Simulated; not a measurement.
**C2HOS (charge -1): molecular dynamics**

The plan is to follow the molecule's vibrations and see whether its bonds hold. The start is relaxed first. Runs: 40 steps of 4 fs under a Nosé-Hoover thermostat at 300 K; 150 steps of 0.5 fs at constant energy, with velocities drawn for 500 K. SMILES of the start: S=C1[CH-]O1.

Method: RKS PBE0-D4/def2-SVP.

## Step 1: Starting point

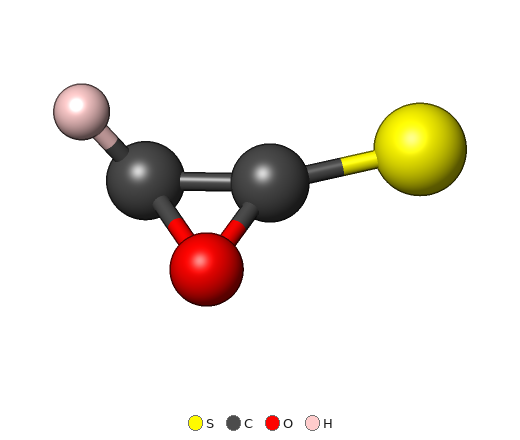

Start, viewed from a chosen angle; sulfur yellow, carbon dark grey, oxygen red, hydrogen pink.

Coordinates:

```xyz
5

S     1.7310    0.9869    0.6550
C     0.4485    0.1309    0.1066
C    -0.7074    0.0173   -0.6077
O     0.1900   -1.1757   -0.0704
H    -1.6621    0.0406   -0.0836
```

## Step 2: Relaxing the start

Input file input.yaml:

```yaml
crystal:
  periodic: [false, false, false]
  atoms:
    - { symbol: S, position_ang: [1.73096, 0.98693, 0.65504] }
    - { symbol: C, position_ang: [0.4485, 0.1309, 0.10664] }
    - { symbol: C, position_ang: [-0.70741, 0.01729, -0.60773] }
    - { symbol: O, position_ang: [0.19, -1.17568, -0.07037] }
    - { symbol: H, position_ang: [-1.66205, 0.04056, -0.08358] }
total_charge: -1
basis:
  gaussian: { orbitals: def2-SVP }
hamiltonian:
  xc: pbe0
  dispersion: d4
relax:
  f_tol: 0.02
  max_steps: 40
scf:
  lower_state_search: "off"
```

Launch:

```sh
$ dft run input.yaml --threads 1 --pin off --max-ram 2048MiB --backend cpu --events-out ev --progress --plain --runs-dir out
```

Output, cut to the lines that bear on the results:

```text
Warning: RAYON_NUM_THREADS=1 ignored (pool sized by the plan → 1); use --threads N
[...]
Functional definition: PBE0
[...]
696 factors; integrals over basis functions are off by at most 3.5e-4 eV
[...]
mean field -14955.27932880 eV, -549.5963782809 hartree, gradient 4.9e-6 eV, S^2 0.000000; 0 other end points of the search recorded, 0 dependent functions left out
[...]
reference -14955.27934275 eV, -549.5963787935 hartree; 19, 19 occupied and 46, 46 virtual orbitals, 696 factors
relax step   1: F+E_penalty+E_count = -14955.37597778 eV  Δ(F+E_penalty+E_count) = +0.000e0 eV  max|allowed force component| = 1.096e0 eV/Å  Δτ_max = 0.0000 Å  (15 SCF iters, accepted)
[...]
relax step   3: F+E_penalty+E_count = -14955.49764455 eV  Δ(F+E_penalty+E_count) = -4.279e-2 eV  max|allowed force component| = 4.480e-1 eV/Å  Δτ_max = 0.0719 Å  (20 SCF iters, accepted)
[...]
relax step   5: F+E_penalty+E_count = -14955.52634159 eV  Δ(F+E_penalty+E_count) = -5.048e-3 eV  max|allowed force component| = 5.968e-1 eV/Å  Δτ_max = 0.0397 Å  (22 SCF iters, accepted)
[...]
relax step   7: F+E_penalty+E_count = -14955.53422786 eV  Δ(F+E_penalty+E_count) = -6.583e-4 eV  max|allowed force component| = 6.212e-2 eV/Å  Δτ_max = 0.0058 Å  (15 SCF iters, accepted)
[...]
relax step   9: F+E_penalty+E_count = -14955.53453696 eV  Δ(F+E_penalty+E_count) = -6.473e-5 eV  max|allowed force component| = 2.101e-2 eV/Å  Δτ_max = 0.0020 Å  (16 SCF iters, accepted)
[...]
relax step  10: F+E_penalty+E_count = -14955.53454422 eV  Δ(F+E_penalty+E_count) = -7.258e-6 eV  max|allowed force component| = 1.104e-2 eV/Å  Δτ_max = 0.0006 Å  (14 SCF iters, accepted)
Total energy: -14955.53455828 eV, -549.6057577915 hartree
Atom 0 at     1.656439     0.997207     0.703449 Å, force     0.005019     0.003238     0.002336 eV/Å
Atom 1 at     0.448989     0.078203     0.027949 Å, force    -0.011039    -0.008318    -0.005380 eV/Å
Atom 2 at    -0.750104     0.016090    -0.711763 Å, force     0.004137     0.002035     0.001594 eV/Å
Atom 3 at     0.237292    -1.200069    -0.032695 Å, force     0.003054     0.002823     0.001211 eV/Å
Atom 4 at    -1.592617     0.108570     0.013060 Å, force    -0.001171     0.000223     0.000240 eV/Å
Dipole moment:     0.049594     0.065177     0.349311 e Å
Checks for a lower state left out: stability, starts, cluster_reference, orbital_swaps, neighbouring_geometries, increment
```

It took 14 s on 1 thread of Arm Neoverse V1, shared host; peak memory 0.12 GiB.

The steps of the relaxation:

| step | energy from step 1 (eV) | largest force component (eV/Å) |
| --- | --- | --- |
| 1 | 0.0000 | 1.0961 |
| 2 | -0.0789 | 0.7714 |
| 3 | -0.1217 | 0.4480 |
| 4 | -0.1453 | 0.4152 |
| 5 | -0.1504 | 0.5968 |
| 6 | -0.1576 | 0.0628 |
| 7 | -0.1583 | 0.0621 |
| 8 | -0.1585 | 0.0277 |
| 9 | -0.1586 | 0.0210 |
| 10 | -0.1586 | 0.0110 |

Step 1 is the start.

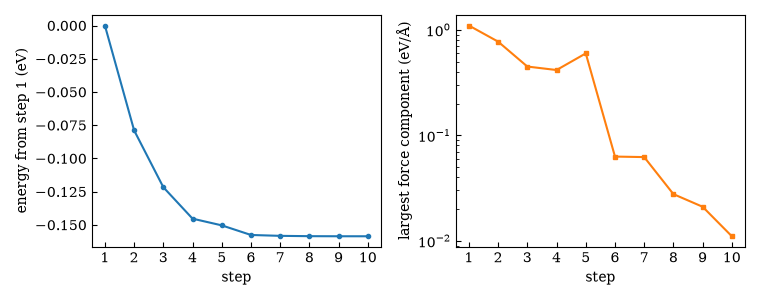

Energy and largest force along the relaxation.

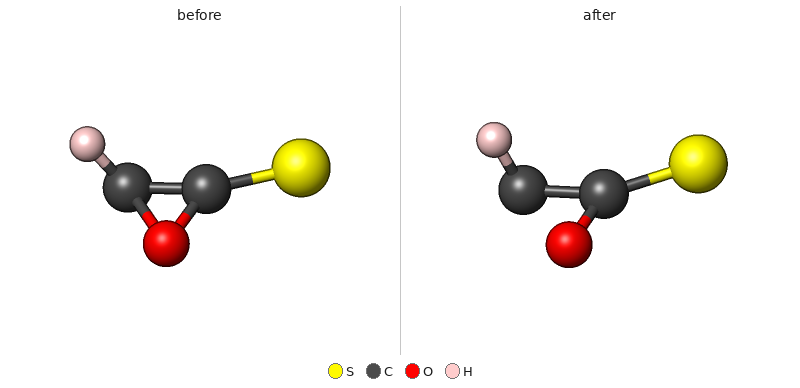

Before and after, at one scale.

After: Bond lengths: S1–C2 1.661 Å, C2–C3 1.410 Å, C2–O4 1.297 Å, C3–H5 1.115 Å. Angles: S1–C2–C3 148.8°, S1–C2–O4 133.1°, C3–C2–O4 78.1°, C2–C3–H5 107.3°.

Pairs that crossed the distance rule for bonds on the way: moved apart C3–O4.

## Step 3: Run 1

40 steps of 4 fs under a Nosé-Hoover thermostat at 300 K, from the relaxed start.

Input file input.yaml:

```yaml
crystal:
  periodic: [false, false, false]
  atoms:
    - { symbol: S, position_ang: [1.656439, 0.997207, 0.703449] }
    - { symbol: C, position_ang: [0.448989, 0.078203, 0.027949] }
    - { symbol: C, position_ang: [-0.750104, 0.01609, -0.711763] }
    - { symbol: O, position_ang: [0.237292, -1.200069, -0.032695] }
    - { symbol: H, position_ang: [-1.592617, 0.10857, 0.01306] }
total_charge: -1
basis:
  gaussian: { orbitals: def2-SVP }
hamiltonian:
  xc: pbe0
  dispersion: d4
md:
  timestep: 4.0
  n_steps: 40
  ensemble: nvt_nose_hoover
  temperature: 300.0
  initial_velocities: maxwell_boltzmann
  seed: 935463
scf:
  lower_state_search: "off"
```

Launch:

```sh
$ dft run input.yaml --threads 1 --pin off --max-ram 2048MiB --backend cpu --events-out ev --progress --plain --runs-dir out
```

Output, cut to the lines that bear on the results:

```text
Warning: RAYON_NUM_THREADS=1 ignored (pool sized by the plan → 1); use --threads N
[...]
[... 1 set-up line as earlier in the session ...]
[...]
698 factors; integrals over basis functions are off by at most 3.3e-4 eV
[...]
mean field -14955.43745211 eV, -549.6021892053 hartree, gradient 4.3e-6 eV, S^2 0.000000; 0 other end points of the search recorded, 0 dependent functions left out
[...]
reference -14955.43746616 eV, -549.6021897219 hartree; 19, 19 occupied and 46, 46 virtual orbitals, 698 factors
md step     0: t =     0.00 fs  T =   300.0 K  F+E_penalty+E_count = -14955.53454081 eV  E_kin = 0.116334 eV  conserved = -14955.41820681 eV  (15 SCF iters)
[...]
md step    10: t =    40.00 fs  T =  8139.7 K  F+E_penalty+E_count = -14950.87221964 eV  E_kin = 3.156402 eV  conserved = -14936.33704705 eV  (24 SCF iters, 31 dispersion substeps)
[...]
md step    39: t =   156.00 fs  T =   135.4 K  F+E_penalty+E_count = -14951.31113279 eV  E_kin = 0.052490 eV  conserved = -14936.35891827 eV  (25 SCF iters, 29 dispersion substeps)
[...]
md step    40: t =   160.00 fs  T =   106.3 K  F+E_penalty+E_count = -14951.30240940 eV  E_kin = 0.041204 eV  conserved = -14936.35711905 eV  (25 SCF iters, 29 dispersion substeps)
Total energy: -14951.30243106 eV, -549.4502299845 hartree
Atom 0 at     1.677495     1.020227     0.774132 Å, force     0.158989     0.252990     0.012464 eV/Å
Atom 1 at     0.773096     0.150300    -0.235583 Å, force    -0.089958    -0.452884     0.511572 eV/Å
Atom 2 at     0.084906    -0.340721    -1.341227 Å, force    -0.193423    -0.363764     0.117730 eV/Å
Atom 3 at     0.059183    -1.053875    -0.106297 Å, force     0.130445     0.563482    -0.646014 eV/Å
Atom 4 at   -13.247014     0.448575     9.573819 Å, force    -0.006053     0.000176     0.004249 eV/Å
Dipole moment:     6.866755    -0.063130    -4.301074 e Å
Checks for a lower state left out: stability, starts, cluster_reference, orbital_swaps, neighbouring_geometries, increment
```

Run time: 48 s. Hardware: 1 thread of Arm Neoverse V1, shared host; peak memory 0.1 GiB.

## Step 4: What the atoms did

The trajectory, every 3 steps (energies from step 0):

| time (fs) | T (K) | potential energy change (meV/atom) | conserved energy change (meV/atom) |
| --- | --- | --- | --- |
| 0.0 | 300 | 0.0 | 0.00 |
| 12.0 | 136 | 122.1 | 109.34 |
| 24.0 | 34699 | 910.6 | 3860.62 |
| 36.0 | 10224 | 966.7 | 3816.69 |
| 48.0 | 5221 | 872.3 | 3813.82 |
| 60.0 | 2188 | 881.5 | 3814.22 |
| 72.0 | 1188 | 870.1 | 3813.93 |
| 84.0 | 699 | 859.6 | 3813.07 |
| 96.0 | 437 | 857.6 | 3812.62 |
| 108.0 | 374 | 848.0 | 3812.22 |
| 120.0 | 195 | 853.1 | 3812.55 |
| 132.0 | 150 | 851.4 | 3812.63 |
| 144.0 | 135 | 847.9 | 3812.21 |
| 156.0 | 135 | 844.7 | 3811.86 |
| 160.0 | 106 | 846.4 | 3812.22 |

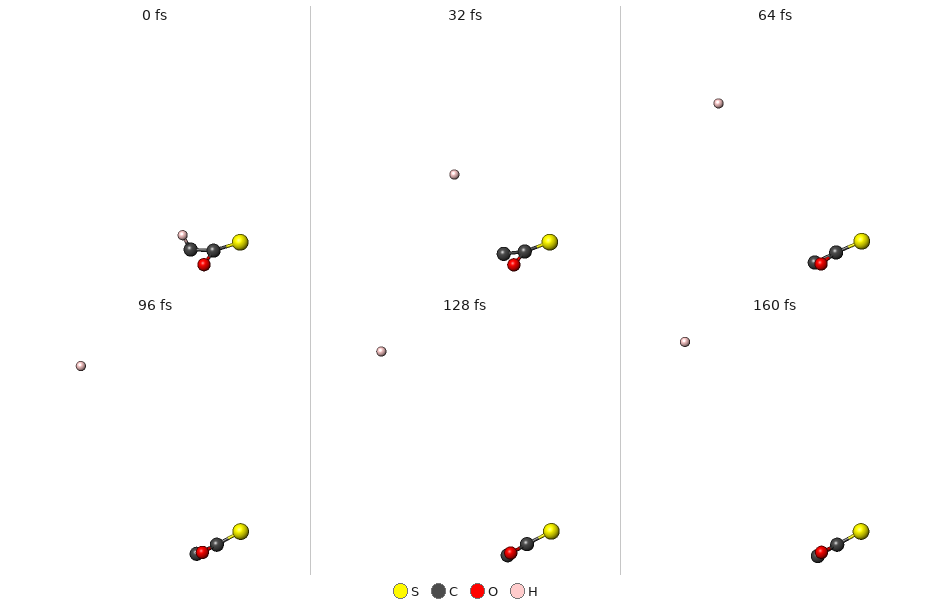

The system at six times, viewed from a chosen angle. Sticks join atoms within a bonding distance in each frame.

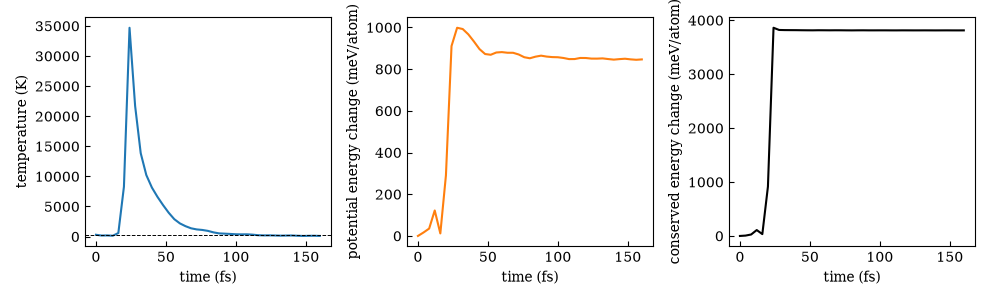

Traces against time; each panel has its own scale. The dashed line is the set temperature.

Bonds that form or break, judged by distance (formed within 1.15 times the sum of covalent radii and held on average over 12 fs, broken when stretched by half; pairs already stretched at the start don't count as bonds):

| time (fs) | bond | event |
| --- | --- | --- |
| 24.0 | C3–H5 | breaks |

## Step 5: Frames from the trajectory

Extended XYZ, with forces in eV/Å:

```xyz
5
time_fs=20.0 T=8273 dE=1.4521
S     1.640    1.002    0.696   -0.056   -0.148   -0.069
C     0.448    0.046    0.016    0.466   -0.505    0.154
C    -0.753    0.096   -0.696   11.216   -1.125   -9.847
O     0.260   -1.246   -0.013   -0.205    1.130   -0.206
H    -1.401    0.134   -0.104  -11.421    0.648    9.968
5
time_fs=40.0 T=8140 dE=4.6623
S     1.653    1.016    0.713    0.517    0.216    0.776
C     0.554    0.058    0.008    0.947    1.818   -0.193
C    -0.323   -0.042   -1.046   -0.549   -1.334    0.112
O     0.187   -1.189   -0.070   -0.896   -0.700   -0.706
H    -7.040    0.276    4.530   -0.019    0.000    0.011
5
time_fs=60.0 T=2188 dE=4.4074
S     1.708    1.048    0.783   -0.880   -0.759   -0.548
C     0.644    0.199   -0.128    0.144   -0.275   -0.205
C    -0.191   -0.323   -1.155   -0.032    1.458   -0.844
O     0.073   -1.153   -0.160    0.779   -0.425    1.589
H    -9.607    0.348    6.630   -0.011    0.000    0.008
5
time_fs=80.0 T=946 dE=4.2599
S     1.674    1.014    0.777    0.142    0.247   -0.065
C     0.717    0.166   -0.206    0.110    0.101    0.280
C    -0.103   -0.311   -1.238   -0.039    0.264   -0.413
O     0.108   -1.071   -0.097   -0.205   -0.613    0.192
H   -10.985    0.386    7.752   -0.009    0.000    0.006
5
time_fs=100.0 T=383 dE=4.2842
S     1.667    1.019    0.771    0.186    0.164   -0.129
C     0.754    0.125   -0.223    0.053   -0.068    0.906
C    -0.027   -0.274   -1.296   -0.175   -0.774    0.335
O     0.089   -1.080   -0.072   -0.056    0.678   -1.117
H   -11.841    0.410    8.447   -0.008    0.000    0.005
5
time_fs=120.0 T=195 dE=4.2657
S     1.692    1.044    0.774   -0.173   -0.313    0.039
C     0.754    0.128   -0.172   -0.218    0.071   -0.670
C     0.024   -0.337   -1.288    0.217    0.725   -0.518
O     0.041   -1.087   -0.153    0.180   -0.483    1.145
H   -12.436    0.426    8.926   -0.007    0.000    0.005
5
time_fs=140.0 T=179 dE=4.2271
S     1.685    1.029    0.766   -0.024    0.025    0.155
C     0.737    0.131   -0.182    0.100   -0.035   -0.311
C     0.076   -0.321   -1.331   -0.064   -0.126    0.293
O     0.056   -1.072   -0.120   -0.006    0.136   -0.141
H   -12.885    0.439    9.286   -0.006    0.000    0.004
5
time_fs=160.0 T=106 dE=4.2321
S     1.677    1.020    0.774    0.159    0.253    0.013
C     0.773    0.150   -0.236   -0.090   -0.453    0.512
C     0.085   -0.341   -1.341   -0.193   -0.364    0.118
O     0.059   -1.054   -0.106    0.130    0.564   -0.646
H   -13.247    0.449    9.574   -0.006    0.000    0.004
```

On run 1: The run blows up, reaching 34699 K, so it describes no real motion.

(Continued in part 2 of 2.)
